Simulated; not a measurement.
## Run report: Tl₂Sb₂Pt, geometry relaxation (part 1 of 3)

Tl₂Sb₂Pt (10 atoms in the cell), computed with DFT, PBEsol, plane waves, PAW, no spin polarisation.

The structure was built on a prototype by a generator; it need not be a known phase.

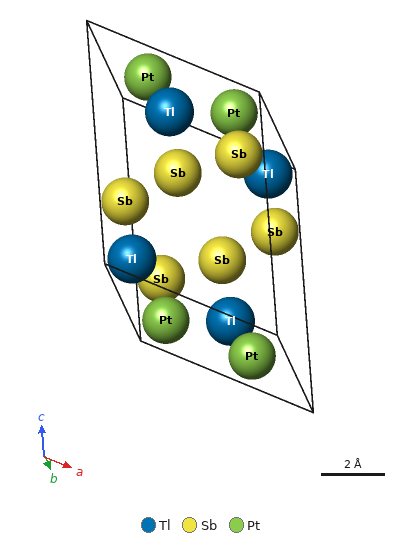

**Figure 1.** The starting structure (spheres-only view of the cell of the calculation, seen at an oblique angle). An atom can appear more than once, as a periodic image.

The input
```yaml
crystal:
  lattice:
    - [6.25624804, 0.0, 0.0]
    - [-0.00051239, 7.23968602, 0.0]
    - [-3.10665808, -3.61210217, 6.26606799]
  atoms:
    - { symbol: Tl, position: [0.9110657, 0.58190936, 0.82156295] }
    - { symbol: Tl, position: [0.0889343, 0.41809064, 0.17843705] }
    - { symbol: Tl, position: [0.5887884, 0.7600024, 0.17824676] }
    - { symbol: Tl, position: [0.4112116, 0.2399976, 0.82175324] }
    - { symbol: Sb, position: [0.34969612, 0.70131691, 0.69925436] }
    - { symbol: Sb, position: [0.84986545, 0.99877872, 0.69922675] }
    - { symbol: Sb, position: [0.65030388, 0.29868309, 0.30074564] }
    - { symbol: Sb, position: [0.15013455, 0.00122128, 0.30077325] }
    - { symbol: Pt, position: [0.25005608, 0.50008194, 1.979e-05] }
    - { symbol: Pt, position: [0.74994392, 0.49991806, 0.99998021] }
kpoints:
  mp_grid: { grid: [4, 4, 4] }
hamiltonian:
  xc: pbesol
scf:
  occupations: { method: fermi_dirac, width: 0.03 }
relax:
  f_tol: 0.01
  cell: {}
  max_steps: 120
output:
  write_density: true
  write_potential: true
  elf: true
  volumetric_format: npy
```

Hardware: 4 threads of Arm Neoverse V1, 112 GiB of memory available, shared host.

Launched with:
```bash
dft run input.yaml --threads 4 --pin off --max-ram 4608MiB --backend cpu --events-out ev --progress --plain --runs-dir out
```

What the program printed
```
Engine: dft, aarch64-unknown-linux-gnu
Pseudopotentials: kind: paw
Pseudopotential: Tl, paw, valence charge 13, recommended cutoff 420 eV (normal), Tl.paw
Pseudopotential: Sb, paw, valence charge 15, recommended cutoff 420 eV (normal), Sb.paw
Pseudopotential: Pt, paw, valence charge 18, recommended cutoff 420 eV (normal), Pt.paw
Functional definition: PBEsol
  exchange = pbesol_x
  correlation = pbesol_c
Crystal: 10 atoms, lattice volume = 283.811 Å³
Basis set: ecut = 420 eV, 5571 PW (Γ), exchange–correlation on 90×100×108 points (8 copies of the dense FFT grid, shifted against one another)
Bands: 89, of which v1, the nominal top of the filled ones, is band 74 counted from 1 (73 counted from 0)
Symmetry: 2 space group operations
Space group: P-1 (ITA 2), of the structure as read, at distance tolerance 6.6e-5 Å
k-points: 36 of 64
Non-local potential: Tl, projectors of the file, l = 0: 2, l = 1: 2, l = 2: 2, l = 3: 1
Non-local potential: Sb, projectors of the file, l = 0: 2, l = 1: 2, l = 2: 2, l = 3: 2
Non-local potential: Pt, projectors of the file, l = 0: 3, l = 1: 2, l = 2: 2, l = 3: 1
PAW form: soft (Blöchl's): semilocal exchange-correlation on the pseudo side does not see the compensation charge
PAW frozen core: Tl, regenerated for the run's functional, and the local potential with it (the file was generated under x = pbe(κ = 0.804, μ = 0.2195149727645171), c = pbe(β = 0.06672455060314922))
PAW frozen core: Sb, regenerated for the run's functional, and the local potential with it (the file was generated under x = pbe(κ = 0.804, μ = 0.2195149727645171), c = pbe(β = 0.06672455060314922))
PAW frozen core: Pt, regenerated for the run's functional, and the local potential with it (the file was generated under x = pbe(κ = 0.804, μ = 0.2195149727645171), c = pbe(β = 0.06672455060314922))
PAW one-centre angular grid: Tl, 590 points (default); XC on 64 Gauss nodes
PAW one-centre angular grid: Sb, 590 points (default); XC on 64 Gauss nodes
PAW one-centre angular grid: Pt, 590 points (default); XC on 64 Gauss nodes
Initial density: superposition of atomic densities (neutral atoms: chi_scale 0, normalization atom), corrected by the library's trained network
Initial wavefunctions: pseudopotential atomic-orbital guess
Functional: x = pbesol(κ = 0.804, μ = 0.12345679012345678), c = pbesol(β = 0.046)
SCF iter   1: F=—  HF=-95569.007237 eV  |F-HF|=—  |Δ(HF+E_count)|=         —  Δρ=3.66e-3  dr2=1.03e-1  ethr=1.77e-3  ⟨swp⟩=6.3  Hψ=12857  notcnv=0  defer=34
preconditioner: auto → Kerker (q_TF=auto, 2.448 Å⁻¹)  [metal: Δε(μ)=0.008 eV  Ē_g=10.559 eV  σ=0.030 eV  W_gap=0.07  n_scr=68 (ndim 8)  ℏωp=21.1 eV  f_vac=0.005  D(μ)=6.25/eV (n_scr^D=32)]
SCF iter   2: F=—  HF=-95568.991355 eV  |F-HF|=—  |Δ(HF+E_count)|=   1.59e-2  Δρ=2.11e-3  dr2=4.06e-2  ethr=6.99e-5  ⟨swp⟩=1.9  Hψ=3911  notcnv=0  defer=170
SCF iter   3: F=—  HF=-95568.982480 eV  |F-HF|=—  |Δ(HF+E_count)|=   8.88e-3  Δρ=4.77e-4  dr2=2.03e-3  ethr=2.74e-5  ⟨swp⟩=2.0  Hψ=4757  notcnv=0  defer=170
SCF iter   4: F=—  HF=-95568.982196 eV  |F-HF|=—  |Δ(HF+E_count)|=   2.83e-4  Δρ=2.23e-4  dr2=3.50e-4  ethr=1.37e-6  ⟨swp⟩=2.0  Hψ=3682  notcnv=0  defer=170
SCF iter   5: F=—  HF=-95568.982144 eV  |F-HF|=—  |Δ(HF+E_count)|=   5.23e-5  Δρ=1.12e-4  dr2=1.19e-4  ethr=2.37e-7  ⟨swp⟩=2.0  Hψ=3675  notcnv=0  defer=170
SCF iter   6: F=—  HF=-95568.982128 eV  |F-HF|=—  |Δ(HF+E_count)|=   1.61e-5  Δρ=4.27e-5  dr2=1.29e-5  ethr=8.03e-8  ⟨swp⟩=2.0  Hψ=3695  notcnv=0  defer=170
SCF iter   7: F=—  HF=-95568.982004 eV  |F-HF|=—  |Δ(HF+E_count)|=   1.23e-4  Δρ=1.40e-5  dr2=1.90e-6  ethr=8.73e-9  ⟨swp⟩=2.3  Hψ=4950  notcnv=0  defer=170
SCF iter   8: F=—  HF=-95568.982004 eV  |F-HF|=—  |Δ(HF+E_count)|=   1.56e-7  Δρ=5.72e-6  dr2=2.88e-7  ethr=1.28e-9  ⟨swp⟩=2.4  Hψ=4605  notcnv=0  defer=170
SCF iter   9: F=-95568.982004 eV  HF=-95568.982004 eV  |F-HF|=1.82e-8  |Δ(HF+E_count)|=   4.39e-8  Δρ=1.96e-6  dr2=3.10e-8  ethr=6.76e-11  ⟨swp⟩=8.8  Hψ=19041  notcnv=0
SCF 1 converged in 9 iterations: F = -95568.982004 eV  dr2 = 3.10e-8
  greatest PAW one-centre occupation: 1.000 electrons in one spin orbital (limit 2), on the Pt atom at site 9 (counted from 0), in its partial waves of l = 0
relax step   1: F+E_penalty+E_count = -95568.98200403 eV  Δ(F+E_penalty+E_count) = +0.000e0 eV  max|allowed force component| = 8.363e0 eV/Å  Δτ_max = 0.0000 Å  P = +20.320 GPa  Ω = 283.811 Å³  (9 SCF iters, dr2 threshold 1.00e-7 eV, accepted)
Crystal: 10 atoms, lattice volume = 294.556 Å³
Basis set: ecut = 420 eV, 5769 PW (Γ), exchange–correlation on 90×100×108 points (8 copies of the dense FFT grid, shifted against one another)
Initial density: handed on by an earlier stage of this run
Initial wavefunctions: those handed on with the density
iter 1 solved again at ethr=8.04e-4 eV; its pass at ethr=3.10e-3 eV (dr2=1.19e0 eV) is discarded
SCF iter   1: F=—  HF=-95576.146730 eV  |F-HF|=—  |Δ(HF+E_count)|=         —  Δρ=1.50e-2  dr2=1.18e0  ethr=8.04e-4  ⟨swp⟩=2.2  Hψ=14512  notcnv=0
preconditioner: auto → Kerker (q_TF=auto, 2.433 Å⁻¹)  [metal: Δε(μ)=0.007 eV  Ē_g=10.060 eV  σ=0.030 eV  W_gap=0.06  n_scr=68 (ndim 8)  ℏωp=20.8 eV  f_vac=0.005  D(μ)=6.19/eV (n_scr^D=32)]
SCF iter   2: F=—  HF=-95576.014402 eV  |F-HF|=—  |Δ(HF+E_count)|=   1.32e-1  Δρ=7.20e-3  dr2=3.46e-1  ethr=7.94e-4  ⟨swp⟩=2.0  Hψ=3432  notcnv=0
SCF iter   3: F=—  HF=-95575.970257 eV  |F-HF|=—  |Δ(HF+E_count)|=   4.41e-2  Δρ=1.28e-3  dr2=1.12e-2  ethr=2.34e-4  ⟨swp⟩=3.0  Hψ=5617  notcnv=0
SCF iter   4: F=—  HF=-95575.968409 eV  |F-HF|=—  |Δ(HF+E_count)|=   1.85e-3  Δρ=3.46e-4  dr2=1.26e-3  ethr=7.58e-6  ⟨swp⟩=2.0  Hψ=5767  notcnv=0
SCF iter   5: F=—  HF=-95575.968281 eV  |F-HF|=—  |Δ(HF+E_count)|=   1.28e-4  Δρ=1.08e-4  dr2=1.03e-4  ethr=8.54e-7  ⟨swp⟩=2.0  Hψ=3469  notcnv=0
SCF iter   6: F=—  HF=-95575.968133 eV  |F-HF|=—  |Δ(HF+E_count)|=   1.47e-4  Δρ=3.82e-5  dr2=6.21e-6  ethr=6.95e-8  ⟨swp⟩=2.0  Hψ=4700  notcnv=0
SCF iter   7: F=—  HF=-95575.968133 eV  |F-HF|=—  |Δ(HF+E_count)|=   6.53e-7  Δρ=1.60e-5  dr2=1.37e-6  ethr=6.76e-10  ⟨swp⟩=9.1  Hψ=21766  notcnv=0
SCF iter   8: F=-95575.968132 eV  HF=-95575.968132 eV  |F-HF|=1.98e-8  |Δ(HF+E_count)|=   1.79e-7  Δρ=4.47e-6  dr2=9.08e-8  ethr=6.76e-10  ⟨swp⟩=9.0  Hψ=20394  notcnv=0
SCF 2 converged in 8 iterations: F = -95575.968132 eV  dr2 = 9.08e-8
relax step   2: F+E_penalty+E_count = -95575.96813245 eV  Δ(F+E_penalty+E_count) = -6.986e0 eV  max|allowed force component| = 3.500e0 eV/Å  Δτ_max = 0.1950 Å  P = +3.938 GPa  Ω = 294.556 Å³  energy of the carried Pulay correction = -3.531e-3 eV  (8 SCF iters, dr2 threshold 1.00e-6 eV, accepted)
[... from here on the SCF iterations and repeated set-up lines of each step are left out, up to the last step ...]
SCF 3 converged in 8 iterations: F = -95578.646267 eV  dr2 = 2.39e-7
relax step   3: F+E_penalty+E_count = -95578.64626687 eV  Δ(F+E_penalty+E_count) = -2.678e0 eV  max|allowed force component| = 1.757e0 eV/Å  Δτ_max = 0.1901 Å  P = +0.281 GPa  Ω = 281.843 Å³  energy of the carried Pulay correction = +6.610e-4 eV  (8 SCF iters, dr2 threshold 1.00e-6 eV, accepted)
SCF 4 converged in 8 iterations: F = -95580.095590 eV  dr2 = 9.02e-7
relax step   4: F+E_penalty+E_count = -95580.09558984 eV  Δ(F+E_penalty+E_count) = -1.449e0 eV  max|allowed force component| = 7.331e-1 eV/Å  Δτ_max = 0.1937 Å  P = +0.219 GPa  Ω = 265.272 Å³  energy of the carried Pulay correction = +6.417e-3 eV  (8 SCF iters, dr2 threshold 1.00e-6 eV, accepted)
SCF 5 converged in 8 iterations: F = -95581.041990 eV  dr2 = 4.87e-7
relax step   5: F+E_penalty+E_count = -95581.04199032 eV  Δ(F+E_penalty+E_count) = -9.464e-1 eV  max|allowed force component| = 5.774e-1 eV/Å  Δτ_max = 0.1948 Å  P = +0.515 GPa  Ω = 256.014 Å³  energy of the carried Pulay correction = +9.787e-3 eV  (8 SCF iters, dr2 threshold 1.00e-6 eV, accepted)
SCF 6 converged in 8 iterations: F = -95581.914560 eV  dr2 = 1.91e-7
relax step   6: F+E_penalty+E_count = -95581.91456007 eV  Δ(F+E_penalty+E_count) = -8.726e-1 eV  max|allowed force component| = 5.959e-1 eV/Å  Δτ_max = 0.1948 Å  P = +2.110 GPa  Ω = 247.160 Å³  energy of the carried Pulay correction = +1.312e-2 eV  (8 SCF iters, dr2 threshold 1.00e-6 eV, accepted)
SCF 7 converged in 7 iterations: F = -95582.682387 eV  dr2 = 3.31e-7
relax step   7: F+E_penalty+E_count = -95582.68238705 eV  Δ(F+E_penalty+E_count) = -7.678e-1 eV  max|allowed force component| = 4.811e-1 eV/Å  Δτ_max = 0.1956 Å  P = +3.248 GPa  Ω = 244.067 Å³  energy of the carried Pulay correction = +1.431e-2 eV  (7 SCF iters, dr2 threshold 1.00e-6 eV, accepted)
SCF 8 converged in 7 iterations: F = -95583.287770 eV  dr2 = 9.15e-7
relax step   8: F+E_penalty+E_count = -95583.28777023 eV  Δ(F+E_penalty+E_count) = -6.054e-1 eV  max|allowed force component| = 4.293e-1 eV/Å  Δτ_max = 0.1965 Å  P = +2.767 GPa  Ω = 245.781 Å³  energy of the carried Pulay correction = +1.365e-2 eV  (7 SCF iters, dr2 threshold 1.00e-6 eV, accepted)
SCF 9 converged in 7 iterations: F = -95583.729755 eV  dr2 = 5.31e-7
relax step   9: F+E_penalty+E_count = -95583.72975484 eV  Δ(F+E_penalty+E_count) = -4.420e-1 eV  max|allowed force component| = 1.577e-1 eV/Å  Δτ_max = 0.1985 Å  P = +1.944 GPa  Ω = 250.887 Å³  energy of the carried Pulay correction = +1.170e-2 eV  (7 SCF iters, dr2 threshold 1.00e-6 eV, accepted)
SCF 10 converged in 6 iterations: F = -95583.966103 eV  dr2 = 8.68e-7
relax step  10: F+E_penalty+E_count = -95583.96610334 eV  Δ(F+E_penalty+E_count) = -2.363e-1 eV  max|allowed force component| = 1.539e-1 eV/Å  Δτ_max = 0.0506 Å  P = +0.658 GPa  Ω = 259.725 Å³  energy of the carried Pulay correction = +8.422e-3 eV  (6 SCF iters, dr2 threshold 1.00e-6 eV, accepted)
SCF 11 converged in 7 iterations: F = -95583.898937 eV  dr2 = 1.08e-7
relax step  11: F+E_penalty+E_count = -95583.89893739 eV  Δ(F+E_penalty+E_count) = +6.717e-2 eV  max|allowed force component| = 6.055e-1 eV/Å  Δτ_max = 0.1195 Å  P = -1.952 GPa  Ω = 269.710 Å³  energy of the carried Pulay correction = +4.841e-3 eV  (7 SCF iters, dr2 threshold 1.00e-6 eV, rejected (line search))
SCF 12 converged in 10 iterations: F = -95584.014784 eV  dr2 = 1.40e-11
relax step  12: F+E_penalty+E_count = -95584.01478355 eV  Δ(F+E_penalty+E_count) = -4.868e-2 eV  max|allowed force component| = 1.393e-1 eV/Å  Δτ_max = 0.0587 Å  P = +0.551 GPa  Ω = 262.887 Å³  energy of the carried Pulay correction = +7.274e-3 eV  (10 SCF iters, accepted)
SCF 13 converged in 6 iterations: F = -95584.030390 eV  dr2 = 8.02e-8
relax step  13: F+E_penalty+E_count = -95584.03039043 eV  Δ(F+E_penalty+E_count) = -1.561e-2 eV  max|allowed force component| = 1.408e-1 eV/Å  Δτ_max = 0.0586 Å  P = -0.487 GPa  Ω = 266.690 Å³  energy of the carried Pulay correction = +5.911e-3 eV  (6 SCF iters, dr2 threshold 1.00e-6 eV, accepted)
SCF 14 converged in 6 iterations: F = -95584.038210 eV  dr2 = 4.35e-9
relax step  14: F+E_penalty+E_count = -95584.03821015 eV  Δ(F+E_penalty+E_count) = -7.820e-3 eV  max|allowed force component| = 1.468e-2 eV/Å  Δτ_max = 0.0263 Å  P = -0.057 GPa  Ω = 266.879 Å³  energy of the carried Pulay correction = +5.843e-3 eV  (6 SCF iters, dr2 threshold 1.00e-6 eV, accepted)
SCF 15 converged in 6 iterations: F = -95584.039161 eV  dr2 = 9.58e-9
relax step  15: F+E_penalty+E_count = -95584.03916141 eV  Δ(F+E_penalty+E_count) = -9.513e-4 eV  max|allowed force component| = 2.283e-3 eV/Å  Δτ_max = 0.0078 Å  P = +0.021 GPa  Ω = 267.154 Å³  energy of the carried Pulay correction = +5.746e-3 eV  (6 SCF iters, dr2 threshold 6.26e-8 eV, accepted)
SCF 16 converged in 6 iterations: F = -95584.039254 eV  dr2 = 1.07e-9
relax step  16: F+E_penalty+E_count = -95584.03925359 eV  Δ(F+E_penalty+E_count) = -9.218e-5 eV  max|allowed force component| = 5.224e-3 eV/Å  Δτ_max = 0.0033 Å  P = -0.016 GPa  Ω = 267.642 Å³  energy of the carried Pulay correction = +5.572e-3 eV  (6 SCF iters, dr2 threshold 2.61e-8 eV, accepted)
SCF 17 converged in 6 iterations: F = -95584.046557 eV  dr2 = 8.44e-12
relax step  17: F+E_penalty+E_count = -95584.04655718 eV  Δ(F+E_penalty+E_count) = -7.304e-3 eV  max|allowed force component| = 4.460e-3 eV/Å  Δτ_max = 0.0000 Å  P = +0.045 GPa  Ω = 267.642 Å³  stress off target by 2.14e-1 GPa  SCF on the basis re-selected at this cell (its energy is not comparable with the rows above)  (6 SCF iters)
SCF 18 converged in 6 iterations: F = -95584.047281 eV  dr2 = 3.53e-10
relax step  18: F+E_penalty+E_count = -95584.04728089 eV  Δ(F+E_penalty+E_count) = -7.237e-4 eV  max|allowed force component| = 2.663e-3 eV/Å  Δτ_max = 0.0041 Å  P = +0.037 GPa  Ω = 267.892 Å³  energy of the carried Pulay correction = -5.458e-5 eV  (6 SCF iters, dr2 threshold 1.14e-7 eV, accepted)
SCF 19 converged in 6 iterations: F = -95584.047258 eV  dr2 = 3.92e-10
relax step  19: F+E_penalty+E_count = -95584.04725761 eV  Δ(F+E_penalty+E_count) = +2.328e-5 eV  max|allowed force component| = 2.597e-3 eV/Å  Δτ_max = 0.0023 Å  P = -0.004 GPa  Ω = 268.324 Å³  energy of the carried Pulay correction = -1.695e-4 eV  (6 SCF iters, dr2 threshold 1.67e-8 eV, accepted)
iter 1 solved again at ethr=8.72e-8 eV; its pass at ethr=3.10e-3 eV (dr2=1.29e-4 eV) is discarded
SCF iter   1: F=—  HF=-95584.047439 eV  |F-HF|=—  |Δ(HF+E_count)|=         —  Δρ=1.50e-5  dr2=2.64e-8  ethr=8.72e-8  ⟨swp⟩=4.0  Hψ=21086  notcnv=0
eigensolver tolerance schedule: the retry pair's looser diagonalisation over-reported the residual by 4879.67 of it (diagonalisation noise at 0.16 of the residual, at the tolerance the schedule requests for it); recorded, not acted on — ethr = c·dr2/N_el stays at c = 1.0e-1
preconditioner: auto → Resta (q_TF=auto, 2.471 Å⁻¹)  ε∞=5.4  [insulator: Δε(μ)=0.128 eV  Ē_g=10.332 eV  σ=0.030 eV  W_gap=0.53  n_scr=76 (ndim 8)  ℏωp=21.7 eV  f_vac=0.001  D(μ)=3.40/eV (n_scr^D=14)  ε∞_Penn≈5.4]
SCF iter   2: F=—  HF=-95584.047417 eV  |F-HF|=—  |Δ(HF+E_count)|=   2.29e-5  Δρ=7.57e-6  dr2=6.42e-9  ethr=1.79e-11  ⟨swp⟩=3.0  Hψ=6616  notcnv=0
SCF iter   3: F=—  HF=-95584.047417 eV  |F-HF|=—  |Δ(HF+E_count)|=   2.71e-7  Δρ=1.05e-6  dr2=3.13e-10  ethr=4.34e-12  ⟨swp⟩=2.6  Hψ=5732  notcnv=0
iter 4 did not close the SCF: its close was put off for the readings that it lacked (scf_convergence_deferred on its scf_iter line)
SCF iter   4: F=-95584.047417 eV  HF=-95584.047417 eV  |F-HF|=1.46e-11  |Δ(HF+E_count)|=   4.57e-9  Δρ=1.12e-7  dr2=2.21e-11  ethr=1.00e-12  ⟨swp⟩=1.0  Hψ=3204  notcnv=0
iter 5 did not close the SCF: its close was put off for the readings that it lacked (scf_convergence_deferred on its scf_iter line)
SCF iter   5: F=-95584.047417 eV  HF=-95584.047417 eV  |F-HF|=4.37e-11  |Δ(HF+E_count)|=    0.00e0  Δρ=2.95e-8  dr2=1.98e-12  ethr=1.00e-12  ⟨swp⟩=1.0  Hψ=3204  notcnv=0
iter 6 did not close the SCF: its close was put off for the readings that it lacked (scf_convergence_deferred on its scf_iter line)
SCF iter   6: F=-95584.047417 eV  HF=-95584.047417 eV  |F-HF|=1.46e-11  |Δ(HF+E_count)|=  2.91e-11  Δρ=7.53e-9  dr2=1.65e-13  ethr=1.00e-12  ⟨swp⟩=1.0  Hψ=3204  notcnv=0
iter 7 did not close the SCF: its close was put off for the readings that it lacked (scf_convergence_deferred on its scf_iter line)
SCF iter   7: F=-95584.047417 eV  HF=-95584.047417 eV  |F-HF|=1.46e-11  |Δ(HF+E_count)|=  1.46e-11  Δρ=1.96e-9  dr2=1.22e-14  ethr=1.00e-12  ⟨swp⟩=1.0  Hψ=3204  notcnv=0
SCF iter   8: F=-95584.047417 eV  HF=-95584.047417 eV  |F-HF|=1.46e-11  |Δ(HF+E_count)|=  2.91e-11  Δρ=3.94e-10  dr2=4.68e-16  ethr=1.00e-12  ⟨swp⟩=3.0  Hψ=8851  notcnv=0
SCF 20 converged in 8 iterations: F = -95584.047417 eV  dr2 = 4.68e-16
relax step  20: F+E_penalty+E_count = -95584.04741680 eV  Δ(F+E_penalty+E_count) = -1.592e-4 eV  max|allowed force component| = 2.582e-3 eV/Å  Δτ_max = 0.0000 Å  P = -0.005 GPa  Ω = 268.324 Å³  stress off target by 1.58e-2 GPa  SCF on the basis re-selected at this cell (its energy is not comparable with the rows above)  (8 SCF iters)
```

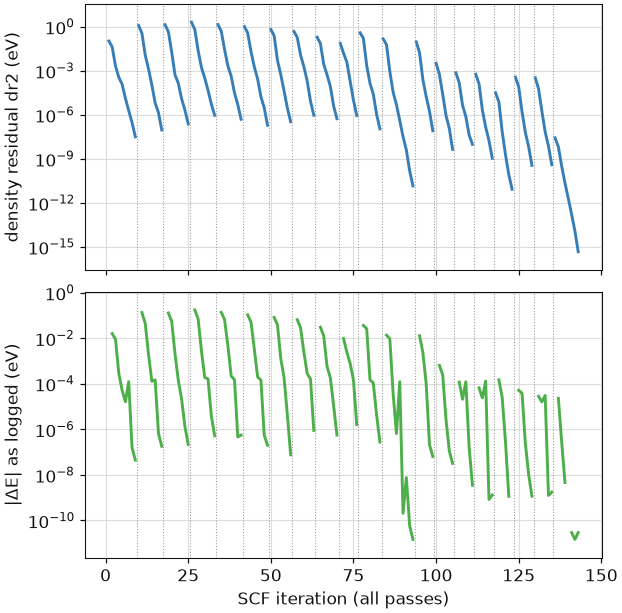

**Figure 2.** Convergence of the self-consistent field: density residual dr2 and size of the energy change against the SCF iteration. The dotted lines part the SCF passes of the relaxation: geometry steps, rejected trials and re-solves on a re-selected basis. The 20 passes take 6 to 10 iterations each, 143 in all.

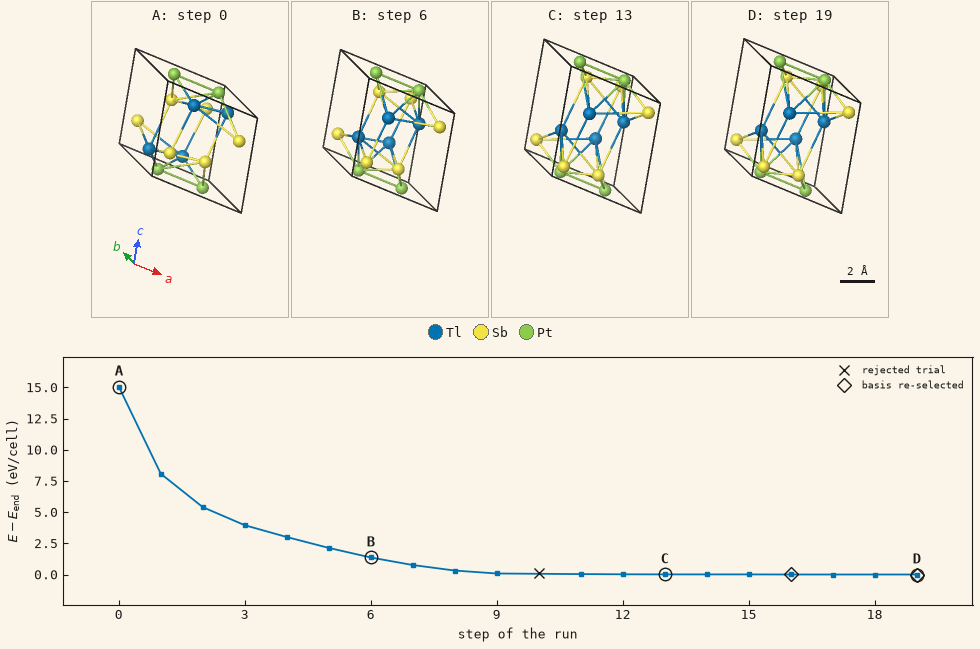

**Figure 3.** Frames of the relaxation (ball-and-stick view of the cell of the calculation, seen slightly off an axis) above the curves, on which the letters mark them (the first geometry is step 0 here and step 1 in the log).

Cost: the PBEsol relaxation behind this (10 atoms in its input) needed 4.9 min of wall time on 4 threads of Arm Neoverse V1. The machine was shared, so the time is rough. The program was a development build.
